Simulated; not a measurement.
Nb$_{2}$AlTlFe$_{2}$Au$_{2}$O$_{2}$F$_{4}$: single-point calculation (part 1 of 2)

The run: single-point calculation of Nb$_{2}$AlTlFe$_{2}$Au$_{2}$O$_{2}$F$_{4}$ (interface cell, 14 atoms in the cell). Method and program: DFT with PBE, PAW plane waves, spin-polarised.

The structure is a generated stack of layers. It belongs to a series of runs on one base structure; here: another self-consistent electronic state. Figures and captions count atoms from 1; the log counts them from 0 in places.

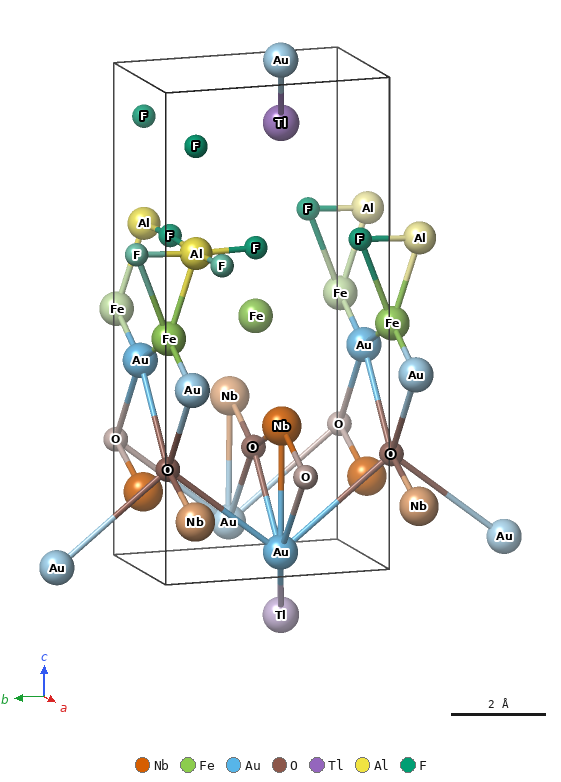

The input geometry (ball-and-stick view of the cell of the calculation, seen slightly off an axis; neighbours outside the cell are drawn fainter).

## Input
```yaml
crystal:
  lattice:
    - [3.788981, -0.05268, 0.003196]
    - [0.07261, -5.065331, -0.022308]
    - [0.009507, 0.048141, 10.727481]
  atoms:
    - { symbol: Nb, position: [0.854159, 0.446865, 0.296456], spin: 1.0 }
    - { symbol: Nb, position: [0.347686, 0.948351, 0.147575], spin: -1.0 }
    - { symbol: Fe, position: [0.847398, 0.951126, 0.48928], spin: 4.0 }
    - { symbol: Fe, position: [0.353893, 0.447904, 0.489606], spin: -4.0 }
    - { symbol: Au, position: [0.851361, 0.451853, 0.040229] }
    - { symbol: Au, position: [0.343474, 0.961074, 0.415068] }
    - { symbol: O, position: [0.8488, 0.955194, 0.223748] }
    - { symbol: O, position: [0.347355, 0.455495, 0.222839] }
    - { symbol: Tl, position: [0.404016, 0.34576, 0.881943] }
    - { symbol: Al, position: [0.932737, 0.849126, 0.664709] }
    - { symbol: F, position: [0.411784, 0.843787, 0.669061] }
    - { symbol: F, position: [0.937563, 0.850894, 0.882778] }
    - { symbol: F, position: [0.940676, 0.116689, 0.671183] }
    - { symbol: F, position: [0.925772, 0.580388, 0.66757] }
kpoints:
  mp_grid: { grid: [5, 4, 2], shift: [0.0, 0.5, 0.0] }
magnetization:
  spin_polarized: true
scf:
  occupations: { method: fermi_dirac }
  lower_state_search: "off"
  max_iter: 200
hamiltonian:
  pseudopotentials: { kind: paw }
  xc: pbe
basis:
  ecutwfc: 420
  fft_grid_basis: typed
output:
  forces: true
  stress: true
  eigenvalues: true
  populations: true
  elf: true
  write_potential: true
  volumetric_format: npy
  dos:
    e_range: [-12, 8]
    de: 0.05
    projected:
      site_lists: { Al: [Al], Au: [Au], F: [F], Fe: [Fe], Nb: [Nb], O: [O], Tl: [Tl] }
checkpoint:
  read: saved_state
```

Machine: 2 threads of Arm Neoverse V1, 24 GiB of memory available, shared host.

Run as:
```bash
dft run input.yaml --threads 2 --pin off --max-ram 5120MiB --backend cpu --events-out ev --progress --plain --runs-dir out
```

## Log
```
Warning: checkpoint.read: basis.xc_grid differs: saved 1, current 2 (points along each axis for each point of the dense box; where the key is left out runs that use forces, runs that use the stress, dielectric runs by a finite field, finite-displacement phonons, runs of phonons.displacement_patterns under a GGA or a meta-GGA, phonons by method: dfpt, dielectric runs by the response, runs on support functions, runs on PAW files under a meta-GGA or a hybrid on one, runs at kind: all_electron or under a hybrid on a GGA, runs under a text's formulas of a gradient, and runs on PAW files that evaluate rPW86 or Becke's exchange or LYP's correlation can take a finer level, which can go by the root key accuracy; a number is taken as typed: the saved number, typed, holds this deck to the state's level, where the deck is accepted there); the SCF iterates at this deck's level from the saved density; a trajectory continued from that state goes on on another energy surface; basis.xc_grid: 1, typed and accepted, keeps it on the saved one
Engine: dft, aarch64-unknown-linux-gnu
Pseudopotentials: kind: paw
Pseudopotential: Nb, paw, valence charge 13, recommended cutoff 420 eV (normal), Nb.paw
Pseudopotential: Fe, paw, valence charge 16, recommended cutoff 420 eV (normal), Fe.paw
Pseudopotential: Au, paw, valence charge 19, recommended cutoff 420 eV (normal), Au.paw
Pseudopotential: O, paw, valence charge 6, recommended cutoff 420 eV (normal), O.paw
Pseudopotential: Tl, paw, valence charge 13, recommended cutoff 420 eV (normal), Tl.paw
Pseudopotential: Al, paw, valence charge 3, recommended cutoff 420 eV (normal), Al.paw
Pseudopotential: F, paw, valence charge 7, recommended cutoff 420 eV (normal), F.paw
Functional definition: PBE
  parameter kappa = 0.804
  parameter beta = 0.06672455060314922
  exchange = pbe_x(kappa = kappa, mu = beta*pi^2/3)
  correlation = pbe_c(beta = beta)
Crystal: 14 atoms, lattice volume = 205.841 Å³
Basis set: ecut = 420 eV, 4029 PW (Γ), exchange–correlation on 54×72×144 points (8 copies of the dense FFT grid, shifted against one another)
Bands: 98, of which v1, the nominal top of the filled ones, is band 76 counted from 1 (75 counted from 0)
Symmetry: 1 space group operations
Space group: P1 (ITA 1), of the structure as read, at distance tolerance 5.9e-5 Å
Magnetic group: BNS 1.1 (UNI 1), of the structure as read, at distance tolerance 5.9e-5 Å
k-points: 20 of 40 (time reversal used)
Non-local potential: Nb, projectors of the file, l = 0: 3, l = 1: 2, l = 2: 2, l = 3: 1
Non-local potential: Fe, projectors of the file, l = 0: 3, l = 1: 2, l = 2: 3, l = 3: 1
Non-local potential: Au, projectors of the file, l = 0: 3, l = 1: 2, l = 2: 2, l = 3: 1
Non-local potential: O, projectors of the file, l = 0: 2, l = 1: 2, l = 2: 1
Non-local potential: Tl, projectors of the file, l = 0: 2, l = 1: 2, l = 2: 2, l = 3: 1
Non-local potential: Al, projectors of the file, l = 0: 2, l = 1: 2, l = 2: 1
Non-local potential: F, projectors of the file, l = 0: 2, l = 1: 2, l = 2: 1
PAW form: soft (Blöchl's): semilocal exchange-correlation on the pseudo side does not see the compensation charge
PAW one-centre angular grid: Nb, 590 points (default); XC on 64 Gauss nodes
PAW one-centre angular grid: Fe, 590 points (default); XC on 64 Gauss nodes
PAW one-centre angular grid: Au, 590 points (default); XC on 64 Gauss nodes
PAW one-centre angular grid: O, 110 points (default); XC on 64 Gauss nodes
PAW one-centre angular grid: Tl, 590 points (default); XC on 64 Gauss nodes
PAW one-centre angular grid: Al, 110 points (default); XC on 64 Gauss nodes
PAW one-centre angular grid: F, 110 points (default); XC on 64 Gauss nodes
Initial density: read from a saved state, or passed on in memory by an earlier SCF of this step, an earlier step, the calling program or the single point that the run made first
Starting moments: Σ|m| = 10 μB on 4 of 14 sites; this step starts from the density that it was given
Initial wavefunctions: pseudopotential atomic-orbital guess
Functional: x = pbe(κ = 0.804, μ = 0.2195149727645171), c = pbe(β = 0.06672455060314922)
iter 1 solved again at ethr=1.95e-5 eV; its pass at ethr=3.10e-3 eV (dr2=2.96e-2 eV) is discarded
SCF iter   1: F=—  HF=-60700.839120 eV  |F-HF|=—  |Δ(HF+E_count)|=         —  Δρ=7.08e-3 (↑6.86e-3 ↓7.08e-3)  dr2=3.05e-2  dr2_m=4.20e-2  M=-1.915 μB ∫|m|=8.051 μB  β_m=0.30  ethr=1.95e-5  ⟨swp⟩=2.1  Hψ=21550  notcnv=0
preconditioner: auto → Kerker (q_TF=auto, 2.594 Å⁻¹)  [metal: Δε(μ)=0.015 eV  Ē_g=10.666 eV  σ=0.100 eV  W_gap=0.04  n_scr=62 (ndim 8)  ℏωp=26.4 eV  f_vac=0.037  D(μ)=7.74/eV (n_scr^D=62)]
spin=Collinear: Kerker preconditioning applied to the charge; magnetization (m = ρ↑ − ρ↓) channel mixes plain (no charge-response kernel on spin).
SCF iter   2: F=—  HF=-60701.098505 eV  |F-HF|=—  |Δ(HF+E_count)|=   2.59e-1  Δρ=5.11e-3 (↑4.91e-3 ↓5.11e-3)  dr2=2.22e-2  dr2_m=2.07e-2  M=-1.951 μB ∫|m|=8.107 μB  β_m=1.00  ethr=1.95e-5  ⟨swp⟩=2.0  Hψ=6390  notcnv=0
SCF iter   3: F=—  HF=-60701.363542 eV  |F-HF|=—  |Δ(HF+E_count)|=   2.65e-1  Δρ=3.04e-3 (↑2.96e-3 ↓3.04e-3)  dr2=2.90e-2  dr2_m=1.07e-3  M=-1.931 μB ∫|m|=8.042 μB  β_m=0.30  ethr=1.46e-5  ⟨swp⟩=2.0  Hψ=7260  notcnv=0
SCF iter   4: F=—  HF=-60701.453616 eV  |F-HF|=—  |Δ(HF+E_count)|=   9.01e-2  Δρ=6.71e-4 (↑6.71e-4 ↓3.69e-4)  dr2=2.82e-3  dr2_m=2.11e-4  M=-1.931 μB ∫|m|=8.048 μB  β_m=0.30  ethr=1.46e-5  ⟨swp⟩=2.0  Hψ=6413  notcnv=0
SCF iter   5: F=—  HF=-60701.454920 eV  |F-HF|=—  |Δ(HF+E_count)|=   1.30e-3  Δρ=6.18e-4 (↑6.18e-4 ↓5.59e-4)  dr2=2.90e-3  dr2_m=1.80e-4  M=-1.948 μB ∫|m|=8.065 μB  β_m=0.30  ethr=1.86e-6  ⟨swp⟩=1.4  Hψ=3956  notcnv=0
SCF iter   6: F=—  HF=-60701.455415 eV  |F-HF|=—  |Δ(HF+E_count)|=   4.95e-4  Δρ=1.66e-4 (↑1.59e-4 ↓1.66e-4)  dr2=4.73e-4  dr2_m=2.59e-5  M=-1.941 μB ∫|m|=8.060 μB  β_m=0.30  ethr=1.86e-6  ⟨swp⟩=1.0  Hψ=3920  notcnv=0
SCF iter   7: F=—  HF=-60701.455557 eV  |F-HF|=—  |Δ(HF+E_count)|=   1.41e-4  Δρ=1.10e-4 (↑1.10e-4 ↓9.97e-5)  dr2=2.09e-4  dr2_m=1.20e-5  M=-1.940 μB ∫|m|=8.061 μB  β_m=0.30  ethr=3.11e-7  ⟨swp⟩=1.1  Hψ=3922  notcnv=0
Mixer restart at iter 7: flushing history
spin-set hold released at iteration 7 (site moments contracting): the magnetisation degrees of freedom join the quasi-Newton model from the next iteration; the mixer history was flushed
SCF iter   8: F=—  HF=-60701.455624 eV  |F-HF|=—  |Δ(HF+E_count)|=   6.77e-5  Δρ=1.32e-4 (↑1.32e-4 ↓8.62e-5)  dr2=1.15e-4  dr2_m=1.13e-5  M=-1.943 μB ∫|m|=8.065 μB  β_m=0.42  ethr=1.37e-7  ⟨swp⟩=1.1  Hψ=3922  notcnv=0
SCF iter   9: F=—  HF=-60701.455689 eV  |F-HF|=—  |Δ(HF+E_count)|=   6.49e-5  Δρ=1.65e-4 (↑1.65e-4 ↓1.06e-4)  dr2=3.86e-4  dr2_m=7.81e-6  M=-1.940 μB ∫|m|=8.060 μB  β_m=0.21  ethr=7.56e-8  ⟨swp⟩=2.0  Hψ=4350  notcnv=0  recentre
SCF iter  10: F=—  HF=-60701.455713 eV  |F-HF|=—  |Δ(HF+E_count)|=   2.38e-5  Δρ=6.17e-5 (↑6.17e-5 ↓3.21e-5)  dr2=5.08e-5  dr2_m=2.13e-6  M=-1.943 μB ∫|m|=8.066 μB  β_m=0.27  ethr=7.56e-8  ⟨swp⟩=1.7  Hψ=4034  notcnv=0
SCF iter  11: F=—  HF=-60701.456108 eV  |F-HF|=—  |Δ(HF+E_count)|=   3.95e-4  Δρ=4.56e-5 (↑4.39e-5 ↓4.56e-5)  dr2=1.76e-5  dr2_m=1.60e-6  M=-1.942 μB ∫|m|=8.067 μB  β_m=0.31  ethr=3.34e-8  ⟨swp⟩=2.0  Hψ=6545  notcnv=0
SCF iter  12: F=—  HF=-60701.456122 eV  |F-HF|=—  |Δ(HF+E_count)|=   1.37e-5  Δρ=2.96e-5 (↑2.96e-5 ↓2.30e-5)  dr2=5.81e-6  dr2_m=6.55e-7  M=-1.943 μB ∫|m|=8.067 μB  β_m=0.42  ethr=1.16e-8  ⟨swp⟩=1.2  Hψ=3936  notcnv=0
SCF iter  13: F=—  HF=-60701.456130 eV  |F-HF|=—  |Δ(HF+E_count)|=   8.08e-6  Δρ=1.30e-5 (↑1.25e-5 ↓1.30e-5)  dr2=2.53e-6  dr2_m=9.78e-8  M=-1.943 μB ∫|m|=8.068 μB  β_m=0.51  ethr=3.82e-9  ⟨swp⟩=2.0  Hψ=5630  notcnv=0
SCF iter  14: F=—  HF=-60701.456130 eV  |F-HF|=—  |Δ(HF+E_count)|=   1.49e-7  Δρ=1.05e-5 (↑7.94e-6 ↓1.05e-5)  dr2=1.32e-6  dr2_m=2.86e-8  M=-1.943 μB ∫|m|=8.068 μB  β_m=0.60  ethr=1.66e-9  ⟨swp⟩=1.1  Hψ=3930  notcnv=0
SCF iter  15: F=—  HF=-60701.456130 eV  |F-HF|=—  |Δ(HF+E_count)|=   9.63e-8  Δρ=4.27e-6 (↑2.70e-6 ↓4.27e-6)  dr2=2.18e-7  dr2_m=9.27e-9  M=-1.943 μB ∫|m|=8.068 μB  β_m=0.66  ethr=8.71e-10  ⟨swp⟩=1.2  Hψ=3931  notcnv=0
SCF iter  16: F=—  HF=-60701.456130 eV  |F-HF|=—  |Δ(HF+E_count)|=   8.40e-9  Δρ=4.89e-6 (↑4.89e-6 ↓3.90e-6)  dr2=2.04e-7  dr2_m=6.41e-9  M=-1.943 μB ∫|m|=8.068 μB  β_m=0.60  ethr=6.58e-11  ⟨swp⟩=8.1  Hψ=21417  notcnv=0
SCF iter  17: F=—  HF=-60701.456130 eV  |F-HF|=—  |Δ(HF+E_count)|=   4.83e-9  Δρ=6.65e-6 (↑6.65e-6 ↓2.70e-6)  dr2=2.59e-7  dr2_m=1.29e-8  M=-1.943 μB ∫|m|=8.068 μB  β_m=0.47  ethr=1.34e-10  ⟨swp⟩=2.0  Hψ=4335  notcnv=0
SCF iter  18: F=-60701.456130 eV  HF=-60701.456130 eV  |F-HF|=3.00e-8  |Δ(HF+E_count)|=   4.51e-9  Δρ=2.21e-6 (↑2.21e-6 ↓2.18e-6)  dr2=3.96e-8  dr2_m=2.32e-9  M=-1.942 μB ∫|m|=8.068 μB  ethr=6.58e-11  ⟨swp⟩=6.2  Hψ=19717  notcnv=0
SCF 1 converged in 18 iterations: F = -60701.456130 eV  dr2 = 3.96e-8
  greatest PAW one-centre occupation: 1.111 electrons in one spin orbital (limit 2), on the Al atom at site 9 (counted from 0), in its partial waves of l = 2
```

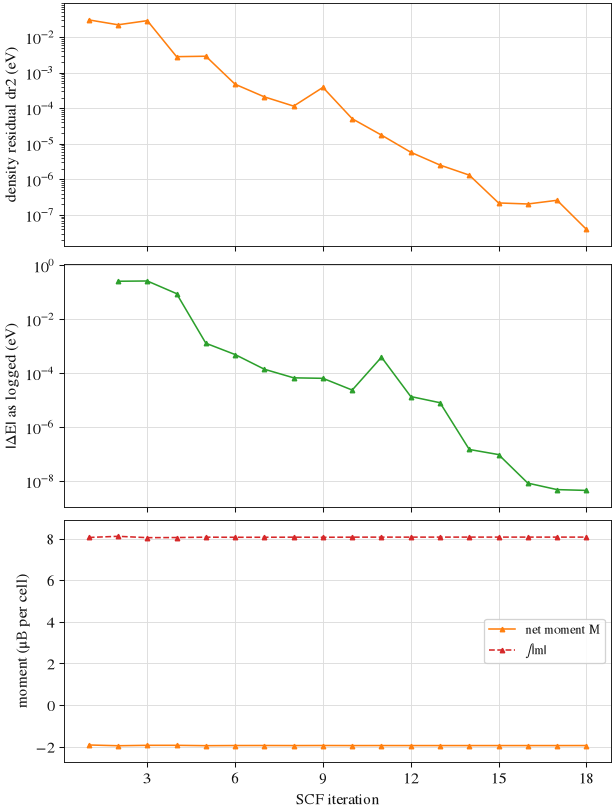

Convergence of the self-consistent field: density residual dr2, size of the energy change and magnetic moment against the SCF iteration. The residual comes down, with one marked jump up, by a factor of about 3, at step 9. The net moment stays at −1.9 μB per cell.

```
SCF converged after 18 iterations
Magnetization: -1.9425 μB (75.0288 up, 76.9712 down)
Absolute magnetization: 8.0762 μB (∫|ρ↑−ρ↓|, with the PAW one-centre terms)
Spin contamination: 2.8637 ħ² per cell (⟨S²⟩ above its minimum at these occupations)
Per-site moments (μB) at R_I (Å): [(0.3439090017430601, 0.8371463888318383), (-0.7787665924404308, 0.8487280821117784), (1.8422477504599915, 0.8170313490826968), (-2.9626294087112854, 1.0623385439241861), (0.0024958272371864232, 1.0180068724125255), (0.10789467091138348, 0.8424576908922387), (0.02656439157842909, 0.8487280821117784), (-0.02368474464872711, 0.8371463888318383), (-0.00882695229699335, 1.0180068724125255), (-0.0009148512692485869, 0.5600899508339805), (-0.009478464731306797, 0.7488518465986715), (-0.025939754724648677, 0.9650013045139333), (0.02177981119643267, 0.5600899508339805), (-0.005331280031892265, 0.5622446438679339)]
Free energy (F): -60701.456130 eV
Harris-Foulkes:  -60701.456130 eV  (|F-HF|=3.00e-8)
Internal energy: -60701.202433 eV  (E = F + TS)
E sigma→0 (E₀):  -60701.329282 eV
Entropy (-TS):   -0.253698 eV (-18.121 meV/atom)
Fermi energy:    12.104299 eV
--- Per-component energies (eV) ---
  E_band       = -1648.782538
  E_kinetic    = 4259.208635
  E_local      = -19281.181109  (includes V_loc(G=0)·N_el)
  E_nonlocal   = 1567.241297
  E_hartree    = 8014.014209
  E_xc         = -1779.661223
  E_vxc        = -2047.129090  (∫ρ·V_xc dr)
  E_paw        = -40060.454579  (= ΣΔE_a)
  E_vpaw       = -2174.970846  (= ΣTr[D̂ρ^β])
  E_aug_tail   = 0.017737  (compensation charges beyond the density's cutoff)
  E_ewald      = -13420.387399
  E_smearing   = -0.253698  (= −TS)
  E_closure    = -0.000000  (closes the sum)
  Σ components = -60701.456130   (vs F -60701.456130, Δ=0.00e0)
```

Time and hardware: the run behind this (14 atoms in its input) needed 1.9 min of wall time on 2 threads of Arm Neoverse V1. The machine was shared, so the time is rough. The program was a development build.
